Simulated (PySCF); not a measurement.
## Run report: C₃H₁₁InO, geometry relaxation (part 1 of 2)

C₃H₁₁InO (In(H2O)Me3), computed with PBE0-D3(BJ)/def2-SVP geometry optimisation, gas phase (PySCF 2.14.0).

It belongs to a series of runs on one base structure; here: donor: NH3 to H2O.

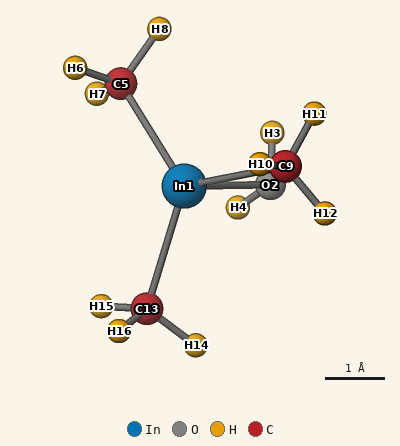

Fig. 1: The input geometry (ball-and-stick view, seen at a tilt; atoms are numbered from 1 in the order of the input). Sticks mark near contacts. Bond lengths as drawn: C–H 1.01 to 1.19 Å, C–In 2.18 to 2.34 Å, H–O 0.92 to 0.96 Å and In–O 2.50 Å.

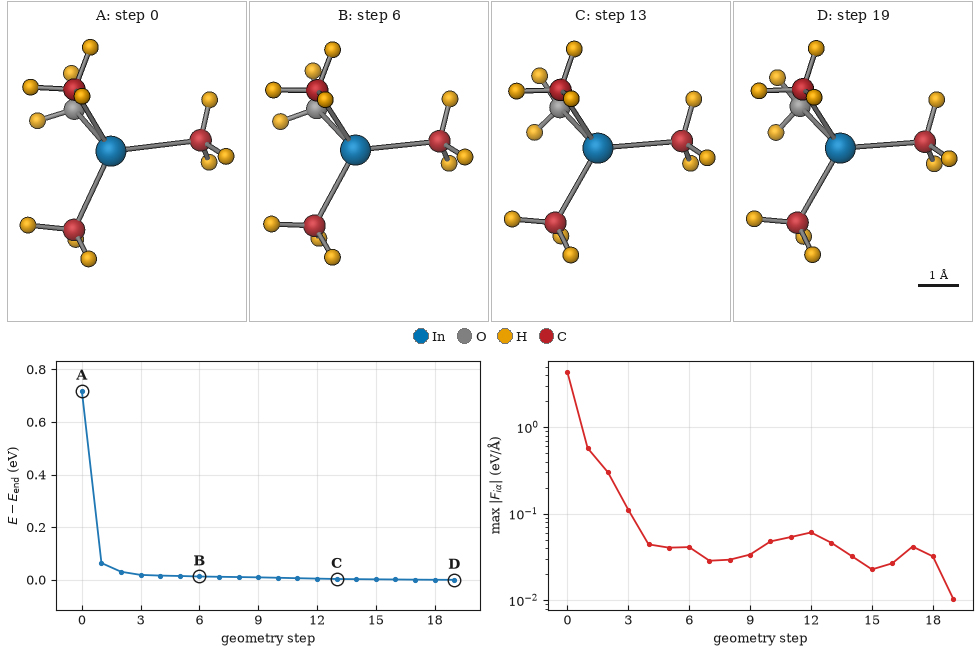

Fig. 2: Frames of the relaxation (ball-and-stick view, seen at a tilt) above the curves, on which the letters mark them (steps are counted from 0).

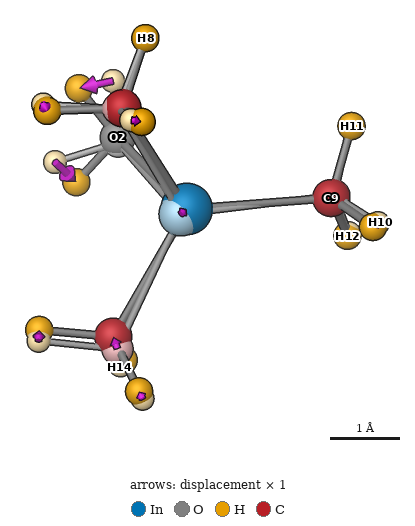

Fig. 3: Start (faint) and end (solid) with the displacements as pink arrows, at true length (ball-and-stick view, seen at a tilt). The two geometries are laid on each other by the best rigid fit. The largest move after the best rigid fit is that of H4, 0.56 Å. By element the largest moves are H 0.56 Å, C 0.19 Å, In 0.13 Å, O 0.08 Å. Distances before and after: In1–C9 2.340 → 2.173 Å, C13–H16 1.005 → 1.102 Å, C13–H15 1.188 → 1.101 Å, C9–H11 1.047 → 1.100 Å. Among the angles that change: H14–C13–H16 113.7° → 106.8°, In1–C13–H15 105.7° → 112.1°, C5–In1–C13 124.5° → 118.2°. The energy falls by 0.719 eV in 19 geometry steps. Largest force component: 4.4 eV/Å at the start, 0.01 eV/Å at the end. (Atoms are counted from 1 in the order of the input.)

These pictures come from the run below.

Input:
```
{"job": {"xc": "PBE0", "basis": "def2-SVP", "d3": "d3bj", "grid": 1, "maxiter": 30, "shake": 0.03, "kind": "geom"}, "charge": 0, "multiplicity": 1}
In    -0.068680    -0.039690    -0.389460
O      0.121380     0.049170     2.097010
H      0.913180     0.498850     2.254900
H      0.352050    -0.857320     2.325550
C      2.101800     0.009460    -0.606000
H      2.392890    -0.041180    -1.626050
H      2.578890    -0.817330    -0.034720
H      2.580070     0.972480    -0.199640
C     -1.231570     1.981750    -0.579670
H     -1.429310     2.173080    -1.657690
H     -0.663620     2.772230    -0.194600
H     -2.159520     1.915930    -0.091360
C     -1.286640    -1.895120    -0.350860
H     -2.008180    -1.892210     0.482870
H     -0.523510    -2.775820    -0.119000
H     -1.703580    -2.088230    -1.244870
```

The first line tells a small driver script what to run in PySCF; the rest is the geometry in Å.

Launched with:
```bash
OMP_NUM_THREADS=1 python <driver script> task.json out
```

The program's output:
```
step   0  E = -385.88446333  max force = 0.084807
step   1  E = -385.90852803  max force = 0.011138
step   2  E = -385.90974825  max force = 0.005850
step   3  E = -385.91018943  max force = 0.002163
step   4  E = -385.91028519  max force = 0.000860
step   5  E = -385.91034134  max force = 0.000788
step   6  E = -385.91041207  max force = 0.000800
step   7  E = -385.91045248  max force = 0.000557
step   8  E = -385.91049123  max force = 0.000572
step   9  E = -385.91053128  max force = 0.000656
step  10  E = -385.91058874  max force = 0.000929
step  11  E = -385.91065083  max force = 0.001045
step  12  E = -385.91070743  max force = 0.001181
step  13  E = -385.91076119  max force = 0.000896
step  14  E = -385.91078578  max force = 0.000631
step  15  E = -385.91080777  max force = 0.000441
step  16  E = -385.91082916  max force = 0.000519
step  17  E = -385.91085311  max force = 0.000810
step  18  E = -385.91086998  max force = 0.000624
step  19  E = -385.91087829  max force = 0.000203
optimisation converged
```

Trajectory as extended XYZ (Å, eV, eV/Å), 20 frames, from step=0 to step=19:
```
16
Properties=species:S:1:pos:R:3:forces:R:3 step=0 energy=-10500.45109
In   -0.0687   -0.0397   -0.3895   -1.1789   1.1577   0.0560
O     0.1214    0.0492    2.0970   -1.8459  -1.3212  -0.5467
H     0.9132    0.4989    2.2549    2.1018   1.4967   0.4100
H     0.3520   -0.8573    2.3255   -0.2003  -0.2409   0.0763
C     2.1018    0.0095   -0.6060    0.4728   1.0057   2.2219
H     2.3929   -0.0412   -1.6260    0.3987  -0.2608  -1.4020
H     2.5789   -0.8173   -0.0347   -0.1215   0.1148  -0.3698
H     2.5801    0.9725   -0.1996   -0.7757  -1.0222  -0.4476
C    -1.2316    1.9817   -0.5797    1.0588  -2.4472  -2.0519
H    -1.4293    2.1731   -1.6577    0.1243  -0.0530   0.3356
H    -0.6636    2.7722   -0.1946    1.1532   1.5542   0.7761
H    -2.1595    1.9159   -0.0914   -1.6355  -0.1971   0.9700
C    -1.2866   -1.8951   -0.3509    3.9637  -0.6586   4.3609
H    -2.0082   -1.8922    0.4829   -0.0852   0.1280  -0.2650
H    -0.5235   -2.7758   -0.1190   -1.4736   1.5178  -0.4793
H    -1.7036   -2.0882   -1.2449   -1.9566  -0.7741  -3.6444
16
Properties=species:S:1:pos:R:3:forces:R:3 step=1 energy=-10501.10592
In   -0.0938    0.0023   -0.3807   -0.0508  -0.0255   0.0940
O     0.1097    0.0777    2.0938    0.0663  -0.0942  -0.1055
H     0.9217    0.5732    2.2623   -0.0139  -0.0335   0.0344
H     0.3214   -0.8343    2.3342   -0.0069   0.0779   0.0553
C     2.0738    0.0358   -0.5986    0.1333  -0.0325   0.1305
H     2.3696   -0.0296   -1.6576   -0.0028  -0.0732   0.0116
H     2.5513   -0.7948   -0.0541    0.0210  -0.0688  -0.1151
H     2.5050    0.9706   -0.2064   -0.0600   0.0767  -0.0153
C    -1.1750    1.8472   -0.5640   -0.0227   0.0681  -0.1249
H    -1.3688    2.0351   -1.6317   -0.0548   0.1380   0.0268
H    -0.5822    2.6797   -0.1574   -0.1469   0.0893  -0.0110
H    -2.1391    1.7587   -0.0419    0.0227   0.1404   0.0033
C    -1.2496   -1.8359   -0.3465    0.5727  -0.2212   0.1629
H    -1.9888   -1.8122    0.4652   -0.2230   0.0740  -0.1098
H    -0.5636   -2.6708   -0.1356   -0.0476  -0.1406  -0.0587
H    -1.7260   -2.0366   -1.3148   -0.1867   0.0252   0.0216
16
Properties=species:S:1:pos:R:3:forces:R:3 step=2 energy=-10501.13913
In   -0.0882    0.0014   -0.3740   -0.3008   0.2989   0.0386
O     0.1227    0.0702    2.0971    0.1286   0.0141  -0.0901
H     0.9345    0.5672    2.2716   -0.0913  -0.0702   0.0116
H     0.3318   -0.8385    2.3484   -0.0075   0.0227   0.0475
C     2.0884    0.0186   -0.5905    0.0192  -0.0419  -0.0140
H     2.3785   -0.0568   -1.6522   -0.0339  -0.0103   0.0490
H     2.5667   -0.8191   -0.0583   -0.0105  -0.0343  -0.0283
H     2.5158    0.9567   -0.2052    0.0079   0.0632   0.0009
C    -1.2024    1.8915   -0.5751    0.1782  -0.2538   0.0058
H    -1.4046    2.0941   -1.6382   -0.0153   0.0295  -0.0178
H    -0.6289    2.7414   -0.1706   -0.0632  -0.0392  -0.0042
H    -2.1691    1.8167   -0.0521    0.0624   0.0324  -0.0061
C    -1.2219   -1.8680   -0.3404    0.2257  -0.0024  -0.0457
H    -1.9858   -1.8322    0.4503   -0.0992   0.0339  -0.0539
H    -0.5578   -2.7194   -0.1348    0.0235  -0.0997  -0.0086
H    -1.7142   -2.0575   -1.3095   -0.0238   0.0570   0.1152
16
Properties=species:S:1:pos:R:3:forces:R:3 step=3 energy=-10501.15113
In   -0.0952    0.0120   -0.3683   -0.1112   0.0671   0.0466
O     0.1252    0.0711    2.0959    0.0766   0.0134  -0.0663
H     0.9356    0.5656    2.2766   -0.0379  -0.0229   0.0130
H     0.3300   -0.8354    2.3568   -0.0194  -0.0102   0.0330
C     2.0818    0.0215   -0.5883   -0.0001  -0.0073  -0.0078
H     2.3615   -0.0584   -1.6515   -0.0159   0.0150   0.0079
H     2.5591   -0.8231   -0.0658   -0.0099   0.0044   0.0079
H     2.5118    0.9624   -0.2081    0.0184  -0.0146  -0.0104
C    -1.1975    1.8828   -0.5770    0.0369  -0.0399  -0.0218
H    -1.4042    2.0928   -1.6385   -0.0060  -0.0010  -0.0023
H    -0.6327    2.7372   -0.1726   -0.0026  -0.0215   0.0030
H    -2.1624    1.8167   -0.0518    0.0069   0.0062  -0.0032
C    -1.2044   -1.8702   -0.3374    0.0889  -0.0252  -0.0304
H    -1.9862   -1.8282    0.4375   -0.0081  -0.0092  -0.0072
H    -0.5514   -2.7354   -0.1372   -0.0393   0.0229  -0.0049
H    -1.7054   -2.0453   -1.3040    0.0228   0.0227   0.0427
16
Properties=species:S:1:pos:R:3:forces:R:3 step=4 energy=-10501.15374
In   -0.1011    0.0183   -0.3623   -0.0093   0.0144   0.0442
O     0.1271    0.0695    2.0955    0.0352  -0.0092  -0.0433
H     0.9374    0.5601    2.2825    0.0001  -0.0011   0.0163
H     0.3227   -0.8367    2.3648   -0.0238   0.0008   0.0180
C     2.0753    0.0224   -0.5883   -0.0129  -0.0023  -0.0145
H     2.3462   -0.0584   -1.6532   -0.0023   0.0099  -0.0069
H     2.5500   -0.8258   -0.0697   -0.0043   0.0046   0.0108
H     2.5139    0.9606   -0.2121    0.0217  -0.0077   0.0002
C    -1.1986    1.8818   -0.5794   -0.0225   0.0312  -0.0219
H    -1.4062    2.0922   -1.6408    0.0028  -0.0099   0.0013
H    -0.6343    2.7365   -0.1759    0.0151  -0.0072   0.0025
H    -2.1635    1.8222   -0.0540   -0.0078  -0.0027  -0.0013
C    -1.1906   -1.8698   -0.3346   -0.0354   0.0097  -0.0181
H    -1.9799   -1.8328    0.4333    0.0118  -0.0168   0.0076
H    -0.5419   -2.7363   -0.1377    0.0131  -0.0137   0.0093
H    -1.6911   -2.0380   -1.3015    0.0184   0.0000  -0.0042
16
Properties=species:S:1:pos:R:3:forces:R:3 step=5 energy=-10501.15527
In   -0.1062    0.0243   -0.3557    0.0251  -0.0141   0.0346
O     0.1285    0.0687    2.0968    0.0108  -0.0111  -0.0273
H     0.9405    0.5530    2.2911    0.0163   0.0037   0.0157
H     0.3106   -0.8378    2.3746   -0.0225   0.0049   0.0091
C     2.0698    0.0247   -0.5901   -0.0108   0.0076  -0.0125
H     2.3327   -0.0561   -1.6569    0.0045   0.0009  -0.0084
H     2.5418   -0.8268   -0.0745    0.0000   0.0002   0.0037
H     2.5190    0.9591   -0.2167    0.0079  -0.0062   0.0036
C    -1.2012    1.8859   -0.5817   -0.0405   0.0393  -0.0096
H    -1.4070    2.0929   -1.6441    0.0076  -0.0103   0.0008
H    -0.6342    2.7394   -0.1800    0.0143   0.0004  -0.0006
H    -2.1671    1.8322   -0.0574   -0.0069  -0.0033  -0.0014
C    -1.1811   -1.8723   -0.3324   -0.0398  -0.0001   0.0054
H    -1.9742   -1.8458    0.4322    0.0138  -0.0119   0.0084
H    -0.5288   -2.7373   -0.1375    0.0116   0.0106   0.0025
H    -1.6775   -2.0381   -1.3012    0.0087  -0.0106  -0.0242
16
Properties=species:S:1:pos:R:3:forces:R:3 step=6 energy=-10501.15719
In   -0.1134    0.0340   -0.3439    0.0411  -0.0157   0.0090
O     0.1294    0.0687    2.1010   -0.0076   0.0058  -0.0053
H     0.9466    0.5381    2.3088    0.0212  -0.0006   0.0098
H     0.2826   -0.8383    2.3937   -0.0180   0.0015  -0.0001
C     2.0612    0.0279   -0.5951   -0.0003   0.0129  -0.0090
H     2.3119   -0.0529   -1.6651    0.0077  -0.0078  -0.0032
H     2.5290   -0.8294   -0.0853    0.0031  -0.0045  -0.0069
H     2.5276    0.9552   -0.2251   -0.0111  -0.0005   0.0064
C    -1.2084    1.8947   -0.5850   -0.0305   0.0150   0.0132
H    -1.4086    2.0924   -1.6501    0.0094  -0.0061  -0.0019
H    -0.6361    2.7468   -0.1880    0.0025   0.0089  -0.0050
H    -2.1763    1.8498   -0.0636   -0.0011  -0.0019  -0.0014
C    -1.1653   -1.8759   -0.3290   -0.0391  -0.0018   0.0211
H    -1.9622   -1.8708    0.4321    0.0058  -0.0008   0.0002
H    -0.5003   -2.7317   -0.1368    0.0220   0.0107  -0.0010
H    -1.6521   -2.0427   -1.3022   -0.0052  -0.0150  -0.0258
16
Properties=species:S:1:pos:R:3:forces:R:3 step=7 energy=-10501.15829
In   -0.1164    0.0403   -0.3366    0.0286  -0.0137  -0.0098
O     0.1285    0.0715    2.1047   -0.0053   0.0196   0.0042
H     0.9518    0.5259    2.3224    0.0129  -0.0091   0.0034
H     0.2562   -0.8359    2.4079   -0.0148  -0.0010  -0.0035
C     2.0568    0.0304   -0.6003    0.0056   0.0058  -0.0064
H     2.3007   -0.0500   -1.6721    0.0047  -0.0061   0.0013
H     2.5230   -0.8306   -0.0951    0.0028  -0.0040  -0.0085
H     2.5317    0.9536   -0.2310   -0.0153   0.0045   0.0064
C    -1.2138    1.9000   -0.5865   -0.0089  -0.0050   0.0218
H    -1.4094    2.0893   -1.6539    0.0042  -0.0012  -0.0033
H    -0.6398    2.7531   -0.1939   -0.0068   0.0092  -0.0054
H    -2.1833    1.8593   -0.0677    0.0015  -0.0005  -0.0016
C    -1.1552   -1.8783   -0.3266   -0.0103  -0.0057   0.0186
H    -1.9533   -1.8880    0.4329   -0.0020   0.0043  -0.0038
H    -0.4771   -2.7245   -0.1349    0.0106   0.0127  -0.0026
H    -1.6347   -2.0500   -1.3030   -0.0075  -0.0098  -0.0108
16
Properties=species:S:1:pos:R:3:forces:R:3 step=8 energy=-10501.15935
In   -0.1168    0.0457   -0.3314    0.0083  -0.0054  -0.0245
O     0.1266    0.0773    2.1075    0.0031   0.0294   0.0087
H     0.9586    0.5110    2.3349    0.0026  -0.0167  -0.0028
H     0.2223   -0.8303    2.4213   -0.0122  -0.0037  -0.0044
C     2.0548    0.0333   -0.6068    0.0085  -0.0017  -0.0022
H     2.2936   -0.0458   -1.6799   -0.0001   0.0013   0.0042
H     2.5210   -0.8307   -0.1065    0.0011  -0.0004  -0.0049
H     2.5334    0.9541   -0.2366   -0.0114   0.0050   0.0033
C    -1.2198    1.9027   -0.5877    0.0139  -0.0185   0.0183
H    -1.4116    2.0832   -1.6572   -0.0038   0.0033  -0.0024
H    -0.6476    2.7595   -0.2003   -0.0114   0.0048  -0.0026
H    -2.1904    1.8632   -0.0712    0.0011  -0.0008  -0.0010
C    -1.1446   -1.8803   -0.3231    0.0144  -0.0027   0.0073
H    -1.9437   -1.9019    0.4349   -0.0074   0.0055  -0.0046
H    -0.4527   -2.7149   -0.1299   -0.0019   0.0019  -0.0001
H    -1.6175   -2.0598   -1.3018   -0.0046  -0.0012   0.0077
```

Cost: the PBE0-D3(BJ)/def2-SVP geometry optimisation behind this (16 atoms in its input) took 4.4 min of wall time on one thread of AMD EPYC 7R43, with a peak memory of 0.52 GiB. The host was shared with other jobs, which can slow a run.
